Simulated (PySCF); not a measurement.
**MnClO3 (MnO3Cl): levels of theory compared**

Aim: a comparison of 4 runs (HF/STO-3G, HF/3-21G, B2PLYP/6-31G*, SCS-MP2/6-31G*) of MnClO3 (MnO3Cl). Input form: a Python script.

The results are computed with PySCF 2.14.0.

2 further runs of the same task are left out: 1 that didn't finish, 1 set aside as unsound or not needed.

## Step 1: The molecule

The species is MnClO3 (5 atoms), meant as a singlet with charge 0. As SMILES, `[O]=[Mn](=[O])(=[O])[Cl]`. Geometry: a GFN2-xTB relaxation, a rough one for these elements and not checked as a minimum.

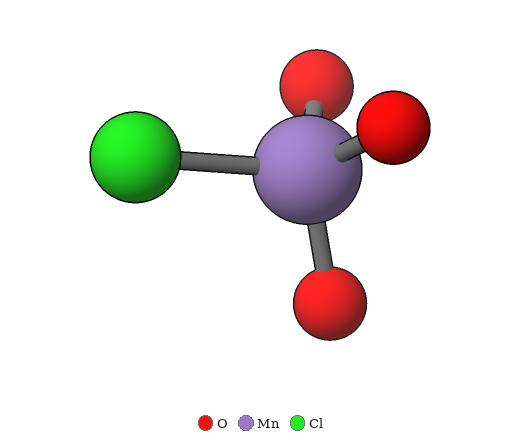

Viewed from a chosen angle; oxygen red, manganese light purple, chlorine green.

## Step 2: A single-point energy at HF/STO-3G (run 1)

File input.py:

```python
from pyscf import gto

mol = gto.M(
    atom='''
O     -0.996056    -0.683476     2.593177
Mn    -0.002268    -0.227618     0.033562
O      2.617025    -1.136103    -0.213879
O     -1.652225    -1.345296    -1.909285
Cl     0.033543     3.392474    -0.503574
''',
    verbose=4,
    basis='sto-3g',
    unit='bohr',
    charge=0,
    max_memory=1860,
    spin=0,
)

myscf = mol.RHF()
myscf.conv_tol = 1e-10
myscf.kernel()
if not myscf.converged:
    myscf = myscf.newton().run(myscf.mo_coeff, myscf.mo_occ)

energy = myscf.e_tot
print('E = %.10f Eh' % energy)
```

On the command line:

```console
OMP_NUM_THREADS=1 python input.py
```

The log of the run:

```text
PySCF version 2.14.0

[INPUT] num. atoms = 5
[INPUT] num. electrons = 66
[INPUT] charge = 0
[INPUT] spin (= nelec alpha-beta = 2S) = 0
[INPUT] symmetry False subgroup None
[INPUT] Mole.unit = bohr
[INPUT] Symbol           X                Y                Z      unit          X                Y                Z       unit  Magmom
[INPUT]  1 O     -0.527090136000  -0.361679923411   1.372250172282 AA   -0.996056000000  -0.683476000000   2.593177000000 Bohr   0.0
[INPUT]  2 Mn    -0.001200173914  -0.120450258395   0.017760245553 AA   -0.002268000000  -0.227618000000   0.033562000000 Bohr   0.0
[INPUT]  3 O      1.384869990408  -0.601199816858  -0.113179892694 AA    2.617025000000  -1.136103000000  -0.213879000000 Bohr   0.0
[INPUT]  4 O     -0.874319817312  -0.711899985142  -1.010350111151 AA   -1.652225000000  -1.345296000000  -1.909285000000 Bohr   0.0
[INPUT]  5 Cl     0.017750191186   1.795219929439  -0.266479884812 AA    0.033543000000   3.392474000000  -0.503574000000 Bohr   0.0

[... 80 lines left out ...]
converged SCF energy = -1813.59087124055
E = -1813.5908712405 Eh
```

Wall time 1.9 s (1 thread of AMD EPYC (Zen 3), shared host); peak memory 0.12 GiB.

## Step 3: A single-point energy at HF/3-21G (run 2)

File job.py:

```python
from pyscf import gto, scf

system = gto.Mole()
system.atom = '''
O     -0.996056    -0.683476     2.593177
Mn    -0.002268    -0.227618     0.033562
O      2.617025    -1.136103    -0.213879
O     -1.652225    -1.345296    -1.909285
Cl     0.033543     3.392474    -0.503574
'''
system.unit = 'bohr'
system.max_memory = 1860
system.spin = 0
system.verbose = 4
system.basis = '3-21g'
system.build()

calc0 = scf.RHF(system)
calc0.conv_tol = 1e-10
calc0.kernel()
if not calc0.converged:
    calc0 = calc0.newton().run(calc0.mo_coeff, calc0.mo_occ)

e_final = calc0.e_tot
print('E = %.10f Eh' % e_final)
```

On the command line:

```console
OMP_NUM_THREADS=1 python job.py
```

The log of the run:

```text
PySCF version 2.14.0

[INPUT] num. atoms = 5
[INPUT] num. electrons = 66
[INPUT] charge = 0
[INPUT] spin (= nelec alpha-beta = 2S) = 0
[INPUT] symmetry False subgroup None
[INPUT] Mole.unit = bohr
[INPUT] Symbol           X                Y                Z      unit          X                Y                Z       unit  Magmom
[INPUT]  1 O     -0.527090136000  -0.361679923411   1.372250172282 AA   -0.996056000000  -0.683476000000   2.593177000000 Bohr   0.0
[INPUT]  2 Mn    -0.001200173914  -0.120450258395   0.017760245553 AA   -0.002268000000  -0.227618000000   0.033562000000 Bohr   0.0
[INPUT]  3 O      1.384869990408  -0.601199816858  -0.113179892694 AA    2.617025000000  -1.136103000000  -0.213879000000 Bohr   0.0
[INPUT]  4 O     -0.874319817312  -0.711899985142  -1.010350111151 AA   -1.652225000000  -1.345296000000  -1.909285000000 Bohr   0.0
[INPUT]  5 Cl     0.017750191186   1.795219929439  -0.266479884812 AA    0.033543000000   3.392474000000  -0.503574000000 Bohr   0.0

[... 27 lines left out ...]
WARN: HOMO -0.518528236261603 == LUMO -0.518462859152111
[... 70 lines left out ...]
converged SCF energy = -1824.32967181701
E = -1824.3296718170 Eh
```

It took 2.3 s on 1 thread of AMD EPYC (Zen 3), shared host; peak memory 0.12 GiB.

## Step 4: A single-point energy at B2PLYP/6-31G(d) (spherical functions) (run 3)

File input.xyz:

```xyz
5

O     -0.527090    -0.361680     1.372250
Mn    -0.001200    -0.120450     0.017760
O      1.384870    -0.601200    -0.113180
O     -0.874320    -0.711900    -1.010350
Cl     0.017750     1.795220    -0.266480
```

File job.py:

```python
from pyscf import gto, dft, mp

mol = gto.Mole()
mol.atom = 'input.xyz'
mol.verbose = 3
mol.max_memory = 1860
mol.basis = '6-31g*'
mol.build()

mf = dft.RKS(mol)
mf.xc = '0.53*HF + 0.47*B88, 0.73*LYP'
mf.conv_tol = 1e-10
mf.grids.level = 5
mf.kernel()
if not mf.converged:
    mf = mf.newton().run(mf.mo_coeff, mf.mo_occ)

pt = mp.MP2(mf, frozen=13).run()
energy = mf.e_tot + 0.27 * pt.e_corr
print('PT2 part  %.8f' % (0.27 * pt.e_corr))
print('E(%s) = %.9f' % ('B2PLYP', energy))
```

On the command line:

```console
OMP_NUM_THREADS=1 python job.py
```

The log of the run:

```text
converged SCF energy = -1835.58291641508
E(RMP2) = -1837.7678920003  E_corr = -2.18497558522463
E(SCS-RMP2) = -1837.5681721413  E_corr = -1.98525572622298
PT2 part  -0.58994341
E(B2PLYP) = -1836.172859823
```

Wall time 41 s (1 thread of AMD EPYC (Zen 3), shared host); peak memory 0.49 GiB.

## Step 5: The energy at SCS-MP2/6-31G(d) (spherical functions) (run 4)

File start.xyz:

```xyz
5
ClMnO3
O     -0.527090    -0.361680     1.372250
Mn    -0.001200    -0.120450     0.017760
O      1.384870    -0.601200    -0.113180
O     -0.874320    -0.711900    -1.010350
Cl     0.017750     1.795220    -0.266480
```

File run.py:

```python
from pyscf import gto, scf, mp

mol = gto.M(
    atom='start.xyz',
    basis='6-31g*',
    charge=0,
    max_memory=1860,
    verbose=3,
)

mf = scf.RHF(mol)
mf.conv_tol = 1e-10
mf.kernel()
if not mf.converged:
    mf = mf.newton().run(mf.mo_coeff, mf.mo_occ)

pt = mp.MP2(mf, frozen=13).run()
energy = mf.e_tot + 1.2 * pt.e_corr_os + pt.e_corr_ss / 3
print('E = %.10f Eh' % energy)
```

On the command line:

```console
OMP_NUM_THREADS=1 python run.py
```

The log of the run:

```text
converged SCF energy = -1833.21867819029
E(RMP2) = -1834.85480241905  E_corr = -1.63612422875432
E(SCS-RMP2) = -1834.71059000557  E_corr = -1.4919118152793
E = -1834.7105900056 Eh
```

Run time: 6.9 s. Hardware: 1 thread of AMD EPYC (Zen 3), shared host; peak memory 0.24 GiB.

## Step 6: All runs side by side

| run | level | frozen core orbitals | integration grid | energy (Eh) | dipole moment (D) of the reference | HOMO energy (eV) | LUMO energy (eV) | wall time |
| --- | --- | --- | --- | --- | --- | --- | --- | --- |
| 1 | HF/STO-3G | – | – | -1813.590871 | 1.18 | -10.84 | 2.84 | 1.9 s |
| 2 | HF/3-21G | – | – | -1824.329672 | 0.63 | -13.46 | -1.60 | 2.3 s |
| 3 | B2PLYP/6-31G* (spherical functions) | 13 | 5 | -1836.172860 | 0.28 | -11.11 | -3.49 | 41 s |
| 4 | SCS-MP2/6-31G* (spherical functions) | 13 | – | -1834.710590 | 0.24 | -13.30 | -1.14 | 6.9 s |

## Step 7: Summary of results

| quantity | value |
| --- | --- |
| run 4: total energy | -1834.71059 Eh |
| run 4: dipole moment (Hartree–Fock density) | 0.24 D |
| run 4: HOMO energy (Hartree–Fock orbitals) | -13.30 eV |
| run 4: LUMO energy (Hartree–Fock orbitals) | -1.14 eV |
| run 4: HOMO–LUMO gap (Hartree–Fock orbitals) | 12.16 eV |
| run 4: correlation energy (13 core orbitals frozen) | -1491.9 mEh |

**Reading.** Over runs 1, 2, 3 the dipole moment (its size) runs from 0.28 D (B2PLYP/6-31G*) to 1.18 D (HF/STO-3G). The two ends differ in method and basis. The two dipoles point in opposite directions. A double hybrid's value is that of its SCF part. Over runs 1, 2, 3 the HOMO–LUMO gap runs from 7.62 eV (B2PLYP/6-31G*) to 13.68 eV (HF/STO-3G). In run 1 the basis is minimal, so the values are rough. All runs together took 53 s, the longest 41 s.
